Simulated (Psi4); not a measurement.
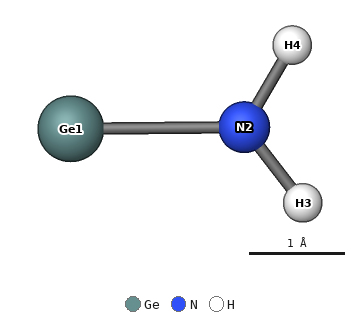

Figure 1. The input geometry (ball-and-stick view, seen on its broad side; atoms are numbered from 1 in the order of the input). Sticks mark near contacts. Bond lengths as drawn: Ge–N 1.83 Å and H–N 1.01 Å.

## GeNH$_{2}$: geometry relaxation (part 1 of 4)

The run: geometry relaxation of GeNH$_{2}$, multiplicity 2. Method and program: HF/def2-SVP, UHF (Psi4 1.11).

### Input file (geh2n.inp)
```
memory 1.6 GB

molecule {
  0 2
  Ge    -0.069700    -1.237600    -0.102500
  N      1.194700    -0.165000     0.665000
  H      1.191600     0.842500     0.702200
  H      2.002000    -0.560700     1.116500
  symmetry c1
}

set globals {
  basis        def2-SVP
  reference    uhf
  geom_maxiter 50
}

E, wfn = optimize('hf', return_wfn=True)
```

Hardware: 1 thread of Intel Xeon (Granite Rapids), 64 GiB of memory available, shared host.

Launch command:
```bash
psi4 geh2n.inp geh2n.out -n 1
```

### Log
```
Psi4 1.11 release

gradient() will perform analytic gradient computation.

   => Loading Basis Set <=

    Name: DEF2-SVP
    Role: ORBITAL
    Keyword: BASIS

         ---------------------------------------------------------
                                   SCF
                              UHF Reference
                        1 Threads,   1525 MiB Core
         ---------------------------------------------------------

  ==> Geometry <==

    Molecular point group: c1
    Full point group: C1

    Geometry (in Angstrom), charge = 0, multiplicity = 2:

       Center              X                  Y                   Z               Mass
    ------------   -----------------  -----------------  -----------------  -----------------
         GE          -0.234207144716    -0.197890707338    -0.142171545176    73.921177761000
         N            1.030192855284     0.874709292662     0.625328454824    14.003074004430
         H            1.027092855284     1.882209292662     0.662528454824     1.007825032230
         H            1.837492855284     0.479009292662     1.076828454824     1.007825032230

  Running in c1 symmetry.

  Rotational constants: A =     11.97944  B =      0.35145  C =      0.34143 [cm^-1]
  Rotational constants: A = 359134.70268  B =  10536.12266  C =  10235.83005 [MHz]
  Nuclear repulsion =   85.939315232964219

  Charge       = 0
  Multiplicity = 2
  Electrons    = 41
  Nalpha       = 21
  Nbeta        = 20

  ==> Algorithm <==

  SCF Algorithm Type is DF.
  DIIS enabled.
  MOM disabled.
  Fractional occupation disabled.
  Guess Type is SAD.
  Energy threshold   = 1.00e-08
  Density threshold  = 1.00e-08
  Integral threshold = 1.00e-12

  ==> Primary Basis <==

  Basis Set: DEF2-SVP
    Blend: DEF2-SVP
    Number of shells: 24
    Number of basis functions: 56
    Number of Cartesian functions: 60
    Spherical Harmonics?: true
    Max angular momentum: 2

   => Loading Basis Set <=

    Name: (DEF2-SVP AUX)
    Role: JKFIT
    Keyword: DF_BASIS_SCF

  ==> Integral Setup <==

  DFHelper Memory: AOs need 0.011 GiB; user supplied 1.118 GiB.
  SCF_SUBTYPE=INCORE selected. In-core MEM_DF algorithm will be used.
  Using in-core AOs.

  ==> MemDFJK: Density-Fitted J/K Matrices <==

    J tasked:                   Yes
    K tasked:                   Yes
    wK tasked:                   No
    Memory [MiB]:              1144
    Algorithm:                 Core
    Schwarz Cutoff:           1E-12
    Mask sparsity (%):       0.3189
    Fitting Condition:        1E-10

   => Auxiliary Basis Set <=

  Basis Set: (DEF2-SVP AUX)
    Blend: DEF2-UNIVERSAL-JKFIT
    Number of shells: 97
    Number of basis functions: 379
    Number of Cartesian functions: 504
    Spherical Harmonics?: true
    Max angular momentum: 5

  Minimum eigenvalue in the overlap matrix is 2.4432352920E-02.
  Reciprocal condition number of the overlap matrix is 5.4465872507E-03.
    Using symmetric orthogonalization.

  ==> Pre-Iterations <==

  SCF Guess: Superposition of Atomic Densities via on-the-fly atomic UHF (no occupation information).

   -------------------------
    Irrep   Nso     Nmo
   -------------------------
     A         56      56
   -------------------------
    Total      56      56
   -------------------------

  ==> Iterations <==

                           Total Energy        Delta E     RMS |[F,P]|

   @DF-UHF iter SAD: -2125.91852568801824   -2.12592e+03   0.00000e+00
   @DF-UHF iter   1: -2129.65546335744193   -3.73694e+00   3.62378e-02 DIIS/ADIIS
   @DF-UHF iter   2: -2130.25804639738908   -6.02583e-01   2.77880e-02 DIIS/ADIIS
   @DF-UHF iter   3: -2130.65482312027143   -3.96777e-01   2.70578e-03 DIIS/ADIIS
   @DF-UHF iter   4: -2130.66034464272116   -5.52152e-03   3.51027e-04 DIIS/ADIIS
   @DF-UHF iter   5: -2130.66063276376099   -2.88121e-04   1.42841e-04 DIIS/ADIIS
   @DF-UHF iter   6: -2130.66071463394701   -8.18702e-05   6.15759e-05 DIIS
   @DF-UHF iter   7: -2130.66073826791035   -2.36340e-05   2.43768e-05 DIIS
   @DF-UHF iter   8: -2130.66074443357820   -6.16567e-06   1.36659e-05 DIIS
   @DF-UHF iter   9: -2130.66074719274093   -2.75916e-06   6.86050e-06 DIIS
   @DF-UHF iter  10: -2130.66074801630702   -8.23566e-07   2.80044e-06 DIIS
   @DF-UHF iter  11: -2130.66074812863508   -1.12328e-07   9.53502e-07 DIIS
   @DF-UHF iter  12: -2130.66074813802470   -9.38962e-09   2.91875e-07 DIIS
   @DF-UHF iter  13: -2130.66074813882960   -8.04903e-10   7.13653e-08 DIIS
   @DF-UHF iter  14: -2130.66074813886644   -3.68345e-11   1.87849e-08 DIIS
   @DF-UHF iter  15: -2130.66074813886871   -2.27374e-12   8.47437e-09 DIIS
  Energy and wave function converged.

  ==> Post-Iterations <==

   @Spin Contamination Metric:   1.654953981E-02
   @S^2 Expected:                7.500000000E-01
   @S^2 Observed:                7.665495398E-01
   @S   Expected:                5.000000000E-01
   @S   Observed:                5.000000000E-01

    Orbital Energies [Eh]
    ---------------------

    Alpha Occupied:

       1A   -405.184414     2A    -52.111258     3A    -46.212731
       4A    -46.211777     5A    -46.209956     6A    -15.549289
       7A     -7.169550     8A     -5.147147     9A     -5.146168
      10A     -5.140103    11A     -1.620229    12A     -1.617626
      13A     -1.616637    14A     -1.614666    15A     -1.610699
      16A     -1.107634    17A     -0.672954    18A     -0.657502
      19A     -0.422943    20A     -0.405999    21A     -0.260878

    Alpha Virtual:

      22A      0.053057    23A      0.150069    24A      0.249720
      25A      0.255770    26A      0.288611    27A      0.502022
      28A      0.526682    29A      0.547916    30A      0.550680
      31A      0.552781    32A      0.579316    33A      0.650096
      34A      0.815843    35A      0.909648    36A      0.977136
      37A      1.063146    38A      1.094214    39A      1.181402
      40A      1.226882    41A      1.539120    42A      1.897300
      43A      2.005070    44A      2.109365    45A      2.450266
      46A      2.491923    47A      2.742745    48A      2.752183
      49A      2.757229    50A      2.792573    51A      2.814358
      52A      2.832209    53A      2.946803    54A      3.239685
      55A      3.496995    56A      3.688332

    Beta Occupied:

       1A   -405.182420     2A    -52.110818     3A    -46.211674
       4A    -46.209911     5A    -46.208324     6A    -15.551488
       7A     -7.166067     8A     -5.145817     9A     -5.140546
      10A     -5.133264    11A     -1.620205    12A     -1.616924
      13A     -1.614047    14A     -1.610032    15A     -1.607383
      16A     -1.108149    17A     -0.652402    18A     -0.635461
      19A     -0.416744    20A     -0.383680

    Beta Virtual:

      21A      0.067749    22A      0.086365    23A      0.162088
      24A      0.257193    25A      0.258786    26A      0.306963
      27A      0.537228    28A      0.561319    29A      0.581018
      30A      0.608302    31A      0.615138    32A      0.615146
      33A      0.653203    34A      0.819295    35A      0.920161
      36A      0.987976    37A      1.056411    38A      1.096471
      39A      1.183784    40A      1.236187    41A      1.540077
      42A      1.898391    43A      2.008761    44A      2.112623
      45A      2.451899    46A      2.490964    47A      2.759105
      48A      2.760534    49A      2.773034    50A      2.790265
      51A      2.815403    52A      2.848192    53A      2.944149
      54A      3.240542    55A      3.496112    56A      3.688832

    Final Occupation by Irrep:
              A
    DOCC [    20 ]
    SOCC [     1 ]
    NA   [    21 ]
    NB   [    20 ]

  @DF-UHF Final Energy: -2130.66074813886871

   => Energetics <=

    Nuclear Repulsion Energy =             85.9393152329642191
    One-Electron Energy =               -3142.1846103868656428
    Two-Electron Energy =                 925.5845470150327401
    Total Energy =                      -2130.6607481388682572

  UHF NO Occupations:
  HONO-2 :   19  A 1.9987866
  HONO-1 :   20  A 1.9931104
  HONO-0 :   21  A 1.0000000
  LUNO+0 :   22  A 0.0068896
  LUNO+1 :   23  A 0.0012134
  LUNO+2 :   24  A 0.0000662
  LUNO+3 :   25  A 0.0000578

Computation Completed

Properties will be evaluated at   0.000000,   0.000000,   0.000000 [a0]

Properties computed using the SCF density matrix

 Multipole Moments:

 ------------------------------------------------------------------------------------
     Multipole            Electronic (a.u.)      Nuclear  (a.u.)        Total (a.u.)
 ------------------------------------------------------------------------------------

 L = 1.  Multiply by 2.5417464519 to convert [e a0] to [Debye]
 Dipole X            :         -4.4590218            4.8779634            0.4189416
 Dipole Y            :         -3.7286302            4.0660878            0.3374576
 Dipole Z            :         -2.7057734            2.9615158            0.2557424
 Magnitude           :                                                    0.5956458

 ------------------------------------------------------------------------------------

	total time  =          0 seconds =       0.00 minutes

         ------------------------------------------------------------
                                   SCF GRAD
         ------------------------------------------------------------

  ==> Geometry <==

    Molecular point group: c1
    Full point group: C1

    Geometry (in Angstrom), charge = 0, multiplicity = 2:

       Center              X                  Y                   Z               Mass
    ------------   -----------------  -----------------  -----------------  -----------------
         GE          -0.234207144716    -0.197890707338    -0.142171545176    73.921177761000
         N            1.030192855284     0.874709292662     0.625328454824    14.003074004430
         H            1.027092855284     1.882209292662     0.662528454824     1.007825032230
         H            1.837492855284     0.479009292662     1.076828454824     1.007825032230

  Nuclear repulsion =   85.939315232964219

  ==> Basis Set <==

  Basis Set: DEF2-SVP
    Blend: DEF2-SVP
    Number of shells: 24
    Number of basis functions: 56
    Number of Cartesian functions: 60
    Spherical Harmonics?: true
    Max angular momentum: 2

  ==> DFJKGrad: Density-Fitted SCF Gradients <==

    Gradient:                    1
    J tasked:                  Yes
    K tasked:                  Yes
    wK tasked:                  No
    Integrals threads:           1
    Memory [MiB]:             1144
    Schwarz Cutoff:          1E-12
    Fitting Condition:       1E-10

   => Auxiliary Basis Set <=

  Basis Set: (DEF2-SVP AUX)
    Blend: DEF2-UNIVERSAL-JKFIT
    Number of shells: 97
    Number of basis functions: 379
    Number of Cartesian functions: 504
    Spherical Harmonics?: true
    Max angular momentum: 5

  -Total Gradient:
     Atom            X                  Y                   Z
    ------   -----------------  -----------------  -----------------
       1       -0.005590441947    -0.007340730686    -0.003475452351
       2        0.003593460759     0.005561473072     0.002204827335
       3        0.000739435672     0.005521153623     0.000659164292
       4        0.001257545520    -0.003741896025     0.000611460735

	total time  =          1 seconds =       0.02 minutes

    			-----------------------------------------

    			 OPTKING 3.0: for geometry optimizations

    			        with contributions from

    			-----------------------------------------

	                            ===> Fragment 1 <==

	 Z (Atomic Numbers)          Masses                          Geom
	      32.000000            73.921178         -0.44258736 -0.37395924 -0.26866528
	       7.000000            14.003074          1.94678235  1.65296100  1.18169952
	       1.000000             1.007825          1.94092420  3.55686007  1.25199733
	       1.000000             1.007825          3.47235825  0.90519637  2.03491086

	 - Coordinate -           - BOHR/RAD -       - ANG/DEG -
	 R(1,2)           =         3.452688           1.827084
	 R(2,3)           =         1.905205           1.008191
	 R(2,4)           =         1.901185           1.006064
	 B(1,2,3)         =         2.214329         126.871686
	 B(1,2,4)         =         2.109391         120.859191
	 B(3,2,4)         =         1.959462         112.268893
	 O(1,2,3,4)       =        -0.002434          -0.139482
	 O(3,2,1,4)       =         0.002624           0.150366
	 O(4,2,1,3)       =        -0.002816          -0.161352

	        --- Internal Coordinate Step in ANG or DEG, aJ/ANG or AJ/DEG ---
	-------------------------------------------------------------------------------
	           Coordinate      Previous         Force          Change          New
	           ----------      --------        ------          ------        ------
	               R(1,2)       1.82708       -0.07941       -0.02111       1.80597
	               R(2,3)       1.00819       -0.04564       -0.00633       1.00187
	               R(2,4)       1.00606       -0.02270       -0.00312       1.00294
	             B(1,2,3)     126.87169       -0.00022       -1.05376     125.81792
	             B(1,2,4)     120.85919        0.00032        1.50715     122.36634
	             B(3,2,4)     112.26889       -0.00010       -0.45404     111.81485
	           O(1,2,3,4)      -0.13948        0.00000        0.41297       0.27349
	           O(3,2,1,4)       0.15037       -0.00000       -0.45097      -0.30061
	           O(4,2,1,3)      -0.16135        0.00000        0.47448       0.31312
	-------------------------------------------------------------------------------

	                                 ==> Convergence Check <==

	Measures of convergence in internal coordinates in au.

	Criteria marked as inactive (o), active & met (*), and active & unmet ( ).

	----------------------------------------------------------------------------------------------~
	   Step    Total Energy     Delta E     Max Force     RMS Force      Max Disp      RMS Disp   ~
	----------------------------------------------------------------------------------------------~
	  Convergence Criteria     1.00e-06 *    3.00e-04 *             o    1.20e-03 *             o~
	----------------------------------------------------------------------------------------------~
	     1   -2130.66074814   -2.13e+03      9.64e-03      4.21e-03 o    3.99e-02      1.84e-02 o  ~
	----------------------------------------------------------------------------------------------

Next Geometry in Ang
	Fragment 1 (Ang)

	   Ge  -0.2283478376  -0.1809368029  -0.1387861054
	    N   1.0288166211   0.8654340094   0.6268379099
	    H   1.0195033192   1.8668161339   0.6565371016
	    H   1.8405993185   0.4867238303   1.0779249131

    Structure for next step:
    Molecular point group: c1
    Full point group: C1

    Geometry (in Angstrom), charge = 0, multiplicity = 2:

    GE          -0.232899068053    -0.193340990318    -0.141748744936
    N            1.024265390608     0.853029821956     0.623875270371
    H            1.014952088710     1.854411946431     0.653574462049
    H            1.836048088101     0.474319642813     1.074962273542

gradient() will perform analytic gradient computation.

  ==> Geometry <==

    Molecular point group: c1
    Full point group: C1

    Geometry (in Angstrom), charge = 0, multiplicity = 2:

       Center              X                  Y                   Z               Mass
    ------------   -----------------  -----------------  -----------------  -----------------
         GE          -0.232899068053    -0.193340990318    -0.141748744936    73.921177761000
         N            1.024265390608     0.853029821956     0.623875270371    14.003074004430
         H            1.014952088710     1.854411946431     0.653574462049     1.007825032230
         H            1.836048088101     0.474319642813     1.074962273542     1.007825032230

  Running in c1 symmetry.

  Rotational constants: A =     12.14219  B =      0.35926  C =      0.34893 [cm^-1]
  Rotational constants: A = 364013.65157  B =  10770.23586  C =  10460.73457 [MHz]
  Nuclear repulsion =   86.844458857071828

  Charge       = 0
  Multiplicity = 2
  Electrons    = 41
  Nalpha       = 21
  Nbeta        = 20

  ==> Algorithm <==

  SCF Algorithm Type is DF.
  DIIS enabled.
  MOM disabled.
  Fractional occupation disabled.
  Guess Type is READ.
  Energy threshold   = 1.00e-08
  Density threshold  = 1.00e-08
  Integral threshold = 1.00e-12

   => Loading Basis Set <=

    Name: DEF2-SVP
    Role: ORBITAL
    Keyword: BASIS

  Reading orbitals from file scr/geh2n.default.381205.180.npy, no projection.

   => Auxiliary Basis Set <=

  Basis Set: (DEF2-SVP AUX)
    Blend: DEF2-UNIVERSAL-JKFIT
    Number of shells: 97
    Number of basis functions: 379
    Number of Cartesian functions: 504
    Spherical Harmonics?: true
    Max angular momentum: 5

  Minimum eigenvalue in the overlap matrix is 2.3617372920E-02.
  Reciprocal condition number of the overlap matrix is 5.2303967511E-03.
    Using symmetric orthogonalization.

  ==> Pre-Iterations <==

  SCF Guess: Orbitals guess was supplied from a previous computation.

   -------------------------------------------------------
    Irrep   Nso     Nmo     Nalpha   Nbeta   Ndocc  Nsocc
   -------------------------------------------------------
     A         56      56      21      20      20       1
   -------------------------------------------------------
    Total      56      56      21      20      20       1
   -------------------------------------------------------

  ==> Iterations <==

                           Total Energy        Delta E     RMS |[F,P]|
```

The Psi4 run behind this (4 atoms in its input) took 4.5 s of wall time on one thread of Intel Xeon 6975P-C (Granite Rapids). The machine was shared with other jobs, which can slow a run.
